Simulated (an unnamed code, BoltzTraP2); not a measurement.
**Strain and the band edges of LuInP2 (invented, CuAu-ordered zincblende type)**

What does a small strain do to the gap and valleys of LuInP2 (invented, CuAu-ordered zincblende type)? The cell was relaxed beforehand at this level; its volume lies 17.5 % under that of the starting entry.

Calculated with the unnamed code; DFT LDA, scalar-relativistic, plane waves, PAW.

## Step 1: Set-up

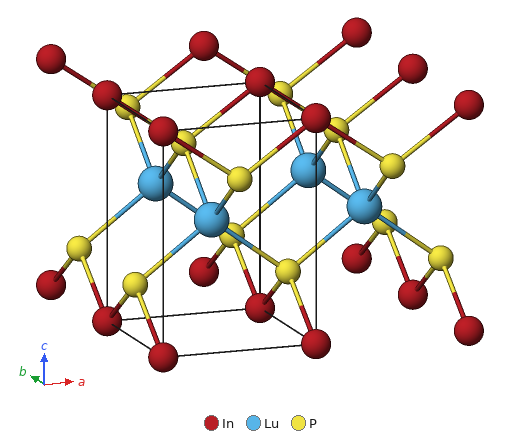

The cell as given, slightly off an axis (indium red, lutetium blue, phosphorus yellow). 2×2×1 cells are drawn. Some periodic images of atoms are drawn too.

Coordinates:

```cif
data_structure
_symmetry_space_group_name_H-M 'P-4m2'
_symmetry_Int_Tables_number 115
_cell_length_a 4.1896
_cell_length_b 4.1896
_cell_length_c 5.9850
_cell_angle_alpha 90.000
_cell_angle_beta 90.000
_cell_angle_gamma 90.000
_cell_volume 105.06
loop_
_atom_site_label
_atom_site_type_symbol
_atom_site_symmetry_multiplicity
_atom_site_Wyckoff_symbol
_atom_site_fract_x
_atom_site_fract_y
_atom_site_fract_z
_atom_site_occupancy
In1 In 1 a 0.00000 0.00000 0.00000 1
Lu1 Lu 1 c 0.50000 0.50000 0.50000 1
P1 P 2 g 0.00000 0.50000 0.24151 1
```

## Step 2: Tighter thresholds

The runs that follow take small differences, which need a base closer to rest than an ordinary relaxation gives.

Input file input.yaml:

```yaml
crystal:
  lattice:
    - [4.1896476136, 0.0, 0.0]
    - [0.0, 4.1896476136, 0.0]
    - [0.0, 0.0, 5.9850338735]
  atoms:
    - { symbol: In, position: [0.0, 0.0, 0.0] }
    - { symbol: Lu, position: [0.5, 0.5, 0.5] }
    - { symbol: P, position: [0.0, 0.5, 0.2415133185] }
    - { symbol: P, position: [0.5, 0.0, 0.7584866815] }
kpoints:
  mp_grid: { grid: [6, 6, 6] }
hamiltonian:
  xc: lda
scf:
  occupations: { method: fixed }
output:
  forces: true
  stress: true
  eigenvalues: true
  write_density: true
  write_potential: true
  elf: true
  volumetric_format: npy
relax:
  adjacent_minimum: "off"
  f_tol: 0.001
  max_steps: 60
  cell: { stress_tol: 0.01 }
```

Launch:

```bash
> dft run input.yaml --threads 2 --pin off --max-ram 5120MiB --backend cpu --events-out ev --progress --plain --runs-dir out
```

Numbers of over 12 decimals in the logs are rounded to 6 here.

What it wrote:

```text
Engine: dft, x86_64-unknown-linux-gnu
Pseudopotentials: kind: paw
Pseudopotential: In, paw, valence charge 13, recommended cutoff 420 eV (normal), In.paw
Pseudopotential: Lu, paw, valence charge 25, recommended cutoff 420 eV (normal), Lu.paw
Pseudopotential: P, paw, valence charge 5, recommended cutoff 420 eV (normal), P.paw
Functional definition: SPW92
  exchange = slater_x
  correlation = pw_c
[...]
F+E_penalty+E_count = -21404.15215568 eV   max|allowed force component| = 5.437e-4 eV/Å   (the final SCF, on the basis selected at the relaxed cell)
  cell:  # Å, volume = 105.0319 Å³
    - [4.189453, 0.0, 0]
    - [0.0, 4.189453, 0.0]
    - [0, 0.0, 5.984210]
  atoms:
    - { symbol: In, position: [0, 0.0, 0] }
    - { symbol: Lu, position: [0.5, 0.5, 0.5] }
    - { symbol: P, position: [0, 0.5, 0.241520] }
    - { symbol: P, position: [0.5, 0.0, 0.758480] }
[key lines of the parts left out:]
SCF converged after 8 iterations
Free energy (F): -21404.152156 eV
Fermi energy:    7.231398 eV
P = ⅓ Tr σ = 0.0047 GPa (0.047 kbar)
```

The job ended after 18 s (2 threads of Intel Xeon Platinum 8375C at 2.90GHz (Ice Lake), shared host; peak memory 0.49 GiB).

Little changed from the start: no atom moved by 0.005 Å and no cell edge by 0.1 %.

This step gave:

- free energy: -21404.1522 eV
- pressure: 0.004726 GPa
- energy per atom: -5351.0380 eV
- volume per atom: 26.26 Å³
- VBM k: 0, 0, -0.5
- CBM k: -0.5, -0.5, 0
- gap on the ground-state mesh: 0.7164 eV
- direct gap on the ground-state mesh: 1.140 eV

## Step 3: Curvature at the band edges

The curvature is taken from levels at small steps around each extremum, in 13 directions and at two step lengths.

Input file input.yaml:

```yaml
crystal:
  lattice:
    - [4.189452678, 0.0, 0.0]
    - [0.0, 4.189452678, 0.0]
    - [0.0, 0.0, 5.9842096365]
  atoms:
    - { symbol: In, position: [0.0, 0.0, 0.0] }
    - { symbol: Lu, position: [0.5, 0.5, 0.5] }
    - { symbol: P, position: [0.0, 0.5, 0.2415200779] }
    - { symbol: P, position: [0.5, 0.0, 0.7584799221] }
kpoints:
  mp_grid: { grid: [6, 6, 6] }
hamiltonian:
  xc: lda
scf:
  occupations: { method: gaussian, width: 0.01 }
  n_extra_bands: 10
output:
  eigenvalues: true
  eigenstates:
    kpoints:
      - [-0.5, -0.5, 0.0]
      - [-0.494665823, -0.5, 0.0]
      - [-0.5, -0.494665823, 0.0]
      - [-0.5, -0.5, 0.007619332]
      - [-0.496228167, -0.496228167, 0.0]
      - [-0.496228167, -0.503771833, 0.0]
      - [-0.496228167, -0.5, 0.005387682]
      - [-0.496228167, -0.5, -0.005387682]
      [... 257 more points cut here ...]
checkpoint:
  read: start.run
  write: ck
  compress: false
  write_wavefunctions: false
  write_every: 100000
```

What it wrote:

```text
[...]
Crystal: 4 atoms, lattice volume = 105.032 Å³
Basis set: ecut = 420 eV, 2007 PW (Γ)
Bands: 34, of which v1, the nominal top of the filled ones, is band 24 counted from 1 (23 counted from 0)
Symmetry: 8 space group operations
[...]
k-points: 40 of 216 (time reversal used)
[...]
--- Band table (eV; the first three rows and the last of 40) ---
  k-point 0: bands = [... 20 lower, 5.9464, 6.2888, 6.6425, 6.6425, 8.0919, 9.1261, 10.2208, 11.1992, ... 6 higher]
  k-point 1: bands = [... 20 lower, 5.8194, 6.0774, 6.8217, 6.8217, 8.3451, 9.2405, 10.4782, 11.2024, ... 6 higher]
  k-point 2: bands = [... 20 lower, 5.6495, 5.6676, 7.1044, 7.1044, 9.0444, 9.5469, 10.7534, 11.2088, ... 6 higher]
  k-point 39: bands = [... 20 lower, 5.1963, 5.6328, 5.6328, 5.9252, 9.5306, 9.5306, 10.6735, 11.3167, ... 6 higher]
[key lines of the parts left out:]
SCF converged after 2 iterations
Free energy (F): -21404.152156 eV
Fermi energy:    7.589642 eV
```

Wall time 27 s (2 threads); peak memory 0.74 GiB; 55 s of CPU time.

Numbers from this step:

```yaml
gap: 0.7164 eV
least_direct_gap_at_the_extrema: 1.139 eV
```

Principal masses from central differences at 0.008 and 0.03 1/Å; none where several bands meet, where no mass tensor could be fitted or where the gap at the point is too small for a parabola. Band extrema:

| band | point | k1 | k2 | k3 | valleys in the zone | degeneracy | E - E_VBM (eV) | direct gap there (eV) | m1 (m_e) | m2 (m_e) | m3 (m_e) | DOS mass of one valley (m_e) | conductivity mass (m_e) | non-parabolicity (1/eV) |
| --- | --- | --- | --- | --- | --- | --- | --- | --- | --- | --- | --- | --- | --- | --- |
| conduction | M | -0.5 | -0.5 | 0 | 1 | 1 | 0.7164 | 1.139 | 0.18 | 0.547 | 0.547 | 0.378 | 0.326 | - |
| conduction | Γ | 0 | 0 | 0 | 1 | 1 | 0.8605 | 1.449 | 0.154 | 0.154 | 0.457 | 0.221 | 0.198 | - |
| conduction | (0,0.38,-0.5) | 0 | 0.3812 | -0.5 | 4 | 1 | 1.577 | 2.004 | 0.195 | 0.355 | 0.832 | 0.386 | 0.328 | - |
| valence | Z | 0 | 0 | -0.5 | 1 | 2 | 0 | 2.524 | - | - | - | - | - | - |
| valence | M | -0.5 | -0.5 | 0 | 1 | 1 | -0.4231 | 1.139 | 0.62 | 19.2 | 19.2 | 6.1 | 1.75 | - |

The refined gap is 0.716 eV, within a few meV of the value on the ground-state mesh. Spin–orbit coupling is left out, and with these heavy atoms it can move the edges and change the masses.

## Step 4: Strained cell: uniform, +0.5 %

Uniform scaling of the cell gives the volume potentials and the stiffness against it.

The cell differs from the one that the last finished run ended in (a 4.189 → 4.210 Å, b 4.189 → 4.210 Å, c 5.984 → 6.014 Å).

Input file input.yaml:

```yaml
crystal:
  lattice:
    - [4.2103999414, 0.0, 0.0]
    - [0.0, 4.2103999414, 0.0]
    - [0.0, 0.0, 6.0141306846]
  atoms:
    - { symbol: In, position: [0.0, 0.0, 0.0] }
    - { symbol: Lu, position: [0.5, 0.5, 0.5] }
    - { symbol: P, position: [0.0, 0.5, 0.2415200779] }
    - { symbol: P, position: [0.5, 0.0, 0.7584799221] }
kpoints:
  mp_grid: { grid: [6, 6, 4] }
hamiltonian:
  xc: lda
scf:
  occupations: { method: gaussian, width: 0.01 }
  n_extra_bands: 8
output:
  forces: true
  stress: true
  eigenvalues: true
  eigenstates: { kpoints: [[0.5, 0.5, 0.0], [0.0, 0.0, 0.0], [0.0, 0.0, 0.5]] }
  write_potential: true
  volumetric_format: npy
relax:
  adjacent_minimum: "off"
  f_tol: 0.002
  max_steps: 30
```

What it wrote:

```text
[...]
k-point 29: bands = [... 20 lower, 5.0302, 5.4811, 5.4811, 5.7681, 9.3580, 9.3580, 10.4823, 11.1159, ... 4 higher]
--- Relaxed structure (3 steps of the walk, 3 accepted, 0 SCFs on fresh bases) ---
  F+E_penalty+E_count = -21404.14721186 eV   max|allowed force component| = 1.510e-5 eV/Å
  atoms:
    - { symbol: In, position: [0, 0.0, 0.0] }
    - { symbol: Lu, position: [0.5, 0.5, 0.5] }
    - { symbol: P, position: [0, 0.5, 0.241772] }
    - { symbol: P, position: [0.5, 0.0, 0.758228] }
[key lines of the parts left out:]
SCF converged after 5 iterations
Free energy (F): -21404.147212 eV
Fermi energy:    7.412448 eV
P = ⅓ Tr σ = -0.9684 GPa (-9.684 kbar)
```

The job ended after 16 s (2 threads; peak memory 0.47 GiB; 32 s of CPU time).

Hardly anything moved in the relaxation; the energy changed by under 0.2 meV an atom.

From the run's Fermi level; bands 1 to 24 are filled. Levels at the listed points:

| k1 | k2 | k3 | band 22 (eV) | band 23 (eV) | band 24 (eV) | band 25 (eV) | band 26 (eV) | band 27 (eV) |
| --- | --- | --- | --- | --- | --- | --- | --- | --- |
| 0.5 | 0.5 | 0 | -1.809 | -1.809 | -0.7851 | 0.3673 | 1.379 | 1.379 |
| 0 | 0 | 0 | -1.28 | -0.9363 | -0.9363 | 0.4682 | 1.548 | 2.595 |
| 0 | 0 | 0.5 | -1.971 | -0.3674 | -0.3674 | 2.164 | 2.23 | 2.761 |

The pressure is -0.97 GPa.

## Step 5: Strained cell: uniform, -0.5 %

The opposite sign, so that central differences cancel the even orders.

The cell differs from the one that the last finished run ended in (a 4.210 → 4.169 Å, b 4.210 → 4.169 Å, c 6.014 → 5.954 Å).

Edit input.yaml of step 4 so:

```diff
@@ -2,5 +2,5 @@
   lattice:
-    - [4.2103999414, 0.0, 0.0]
-    - [0.0, 4.2103999414, 0.0]
-    - [0.0, 0.0, 6.0141306846]
+    - [4.1685054147, 0.0, 0.0]
+    - [0.0, 4.1685054147, 0.0]
+    - [0.0, 0.0, 5.9542885883]
   atoms:
```

What it wrote:

```text
[...]
Crystal: 4 atoms, lattice volume = 103.464 Å³
Basis set: ecut = 420 eV, 1979 PW (Γ)
Bands: 32, of which v1, the nominal top of the filled ones, is band 24 counted from 1 (23 counted from 0)
Symmetry: 8 space group operations
[...]
k-points: 30 of 144 (time reversal used)
[...]
k-point 29: bands = [... 20 lower, 5.3659, 5.7879, 5.7879, 6.0856, 9.7064, 9.7064, 10.8681, 11.5208, ... 4 higher]
--- Relaxed structure (3 steps of the walk, 3 accepted, 0 SCFs on fresh bases) ---
  F+E_penalty+E_count = -21404.14698315 eV   max|allowed force component| = 1.415e-5 eV/Å
  atoms:
    - { symbol: In, position: [0, 0.0, 0.0] }
    - { symbol: Lu, position: [0.5, 0.5, 0.5] }
    - { symbol: P, position: [0, 0.5, 0.241270] }
    - { symbol: P, position: [0.5, 0.0, 0.758730] }
[key lines of the parts left out:]
SCF converged after 5 iterations
Free energy (F): -21404.146983 eV
Fermi energy:    7.770271 eV
P = ⅓ Tr σ = 1.0458 GPa (10.458 kbar)
```

Run time: 16 s. Hardware: 2 threads; peak memory 0.46 GiB; 30 s of CPU time.

Hardly anything moved in the relaxation; the energy changed by under 0.2 meV an atom.

From the run's Fermi level; bands 1 to 24 are filled. Levels at the listed points:

| k1 | k2 | k3 | band 22 (eV) | band 23 (eV) | band 24 (eV) | band 25 (eV) | band 26 (eV) | band 27 (eV) |
| --- | --- | --- | --- | --- | --- | --- | --- | --- |
| 0.5 | 0.5 | 0 | -1.868 | -1.868 | -0.7771 | 0.3482 | 1.365 | 1.365 |
| 0 | 0 | 0 | -1.323 | -0.958 | -0.958 | 0.5356 | 1.525 | 2.668 |
| 0 | 0 | 0.5 | -2.041 | -0.3483 | -0.3483 | 2.167 | 2.37 | 2.792 |

The pressure is 1.05 GPa.

## Step 6: Strained cell: along x, +0.5 %

A stretch along x gives the potentials and stresses for that axis.

The cell differs from the one that the last finished run ended in (a 4.169 → 4.210 Å, b 4.169 → 4.189 Å, c 5.954 → 5.984 Å).

Edit input.yaml of step 5 so:

```diff
@@ -2,5 +2,5 @@
   lattice:
-    - [4.1685054147, 0.0, 0.0]
-    - [0.0, 4.1685054147, 0.0]
-    - [0.0, 0.0, 5.9542885883]
+    - [4.2103999414, 0.0, 0.0]
+    - [0.0, 4.189452678, 0.0]
+    - [0.0, 0.0, 5.9842096365]
   atoms:
```

What it wrote:

```text
[...]
Crystal: 4 atoms, lattice volume = 105.557 Å³
Basis set: ecut = 420 eV, 2039 PW (Γ)
Bands: 32, of which v1, the nominal top of the filled ones, is band 24 counted from 1 (23 counted from 0)
Symmetry: 4 space group operations
[...]
k-points: 48 of 144 (time reversal used)
[...]
k-point 47: bands = [... 20 lower, 5.1416, 5.5794, 5.5863, 5.8703, 9.4710, 9.4878, 10.6252, 11.2382, ... 4 higher]
--- Relaxed structure (5 steps of the walk, 5 accepted, 0 SCFs on fresh bases) ---
  F+E_penalty+E_count = -21404.15125267 eV   max|allowed force component| = 5.195e-4 eV/Å
  atoms:
    - { symbol: In, position: [0.0, 0.0, -0.000349356] }
    - { symbol: Lu, position: [0.5, 0.5, 0.499452] }
    - { symbol: P, position: [0.0, 0.5, 0.242079] }
    - { symbol: P, position: [0.5, 0.0, 0.758818] }
[key lines of the parts left out:]
SCF converged after 4 iterations
Free energy (F): -21404.151253 eV
Fermi energy:    7.539397 eV
P = ⅓ Tr σ = -0.3223 GPa (-3.223 kbar)
```

Run time: 31 s. Hardware: 2 threads; peak memory 0.5 GiB; 60 s of CPU time.

No atom moved by 0.005 Å in the relaxation.

From the run's Fermi level; bands 1 to 24 are filled. Levels at the listed points:

| k1 | k2 | k3 | band 22 (eV) | band 23 (eV) | band 24 (eV) | band 25 (eV) | band 26 (eV) | band 27 (eV) |
| --- | --- | --- | --- | --- | --- | --- | --- | --- |
| 0.5 | 0.5 | 0 | -1.835 | -1.831 | -0.7905 | 0.3605 | 1.359 | 1.367 |
| 0 | 0 | 0 | -1.298 | -0.9696 | -0.9402 | 0.4792 | 1.527 | 2.606 |
| 0 | 0 | 0.5 | -1.988 | -0.3912 | -0.3605 | 2.149 | 2.269 | 2.765 |

## Step 7: Strained cell: along x, -0.5 %

The opposite sign, so that central differences cancel the even orders.

The cell differs from the one that the last finished run ended in (a 4.210 → 4.169 Å).

Edit input.yaml of step 6 so:

```diff
@@ -2,3 +2,3 @@
   lattice:
-    - [4.2103999414, 0.0, 0.0]
+    - [4.1685054147, 0.0, 0.0]
     - [0.0, 4.189452678, 0.0]
```

What it wrote:

```text
[...]
Crystal: 4 atoms, lattice volume = 104.507 Å³
Basis set: ecut = 420 eV, 1997 PW (Γ)
Bands: 32, of which v1, the nominal top of the filled ones, is band 24 counted from 1 (23 counted from 0)
Symmetry: 4 space group operations
[...]
k-points: 48 of 144 (time reversal used)
[...]
--- Relaxed structure (5 steps of the walk, 5 accepted, 0 SCFs on fresh bases) ---
  F+E_penalty+E_count = -21404.15121055 eV   max|allowed force component| = 1.303e-4 eV/Å
  atoms:
    - { symbol: In, position: [0, 0.0, 0.000367583] }
    - { symbol: Lu, position: [0.5, 0.5, 0.500546] }
    - { symbol: P, position: [-1.39233148675227e-19, 0.5, 0.240938] }
    - { symbol: P, position: [0.5, 0.0, 0.758149] }
[key lines of the parts left out:]
SCF converged after 4 iterations
Free energy (F): -21404.151211 eV
Fermi energy:    7.656291 eV
P = ⅓ Tr σ = 0.3380 GPa (3.380 kbar)
```

It took 31 s on 2 threads; peak memory 0.5 GiB; 61 s of CPU time.

Hardly anything moved in the relaxation; the energy changed by under 0.2 meV an atom.

From the run's Fermi level; bands 1 to 24 are filled. Levels at the listed points:

| k1 | k2 | k3 | band 22 (eV) | band 23 (eV) | band 24 (eV) | band 25 (eV) | band 26 (eV) | band 27 (eV) |
| --- | --- | --- | --- | --- | --- | --- | --- | --- |
| 0.5 | 0.5 | 0 | -1.862 | -1.858 | -0.7881 | 0.34 | 1.361 | 1.37 |
| 0 | 0 | 0 | -1.319 | -0.97 | -0.9394 | 0.5083 | 1.531 | 2.64 |
| 0 | 0 | 0.5 | -1.996 | -0.3718 | -0.34 | 2.159 | 2.319 | 2.772 |

## Step 8: Strained cell: along z, +0.5 %

A stretch along z gives the potentials and stresses for that axis.

The cell differs from the one that the last finished run ended in (a 4.169 → 4.189 Å, c 5.984 → 6.014 Å).

Edit input.yaml of step 7 so:

```diff
@@ -2,5 +2,5 @@
   lattice:
-    - [4.1685054147, 0.0, 0.0]
+    - [4.189452678, 0.0, 0.0]
     - [0.0, 4.189452678, 0.0]
-    - [0.0, 0.0, 5.9842096365]
+    - [0.0, 0.0, 6.0141306846]
   atoms:
```

What it wrote:

```text
[...]
Crystal: 4 atoms, lattice volume = 105.557 Å³
Basis set: ecut = 420 eV, 2033 PW (Γ)
Bands: 32, of which v1, the nominal top of the filled ones, is band 24 counted from 1 (23 counted from 0)
Symmetry: 8 space group operations
[...]
k-points: 30 of 144 (time reversal used)
[...]
k-point 29: bands = [... 20 lower, 5.1392, 5.5800, 5.5800, 5.8770, 9.4599, 9.4599, 10.5778, 11.2677, ... 4 higher]
--- Relaxed structure (2 steps of the walk, 2 accepted, 0 SCFs on fresh bases) ---
  F+E_penalty+E_count = -21404.15130779 eV   max|allowed force component| = 1.067e-4 eV/Å
  atoms:
    - { symbol: In, position: [0.0, 0.0, 0.0] }
    - { symbol: Lu, position: [0.5, 0.5, 0.5] }
    - { symbol: P, position: [0.0, 0.5, 0.241520] }
    - { symbol: P, position: [0.5, 0.0, 0.7584799221] }
[key lines of the parts left out:]
SCF converged after 4 iterations
Free energy (F): -21404.151308 eV
Fermi energy:    7.527905 eV
P = ⅓ Tr σ = -0.3384 GPa (-3.384 kbar)
```

Elapsed: 9.1 s, on 2 threads; peak memory 0.47 GiB.

[end of part 1 of 2]

[Launcher and loader lines and one remark on files are left out of these logs.]

[Logs are printed without paths, hosts, clocks, repeated set-up lines and the standing remarks that a program may print on its own settings, such as how far it seeks lower states.]

[Hosts, paths, dates, database ids (printed as entryN), source tags and the programs' standing remarks are cut or masked in the printed files.]
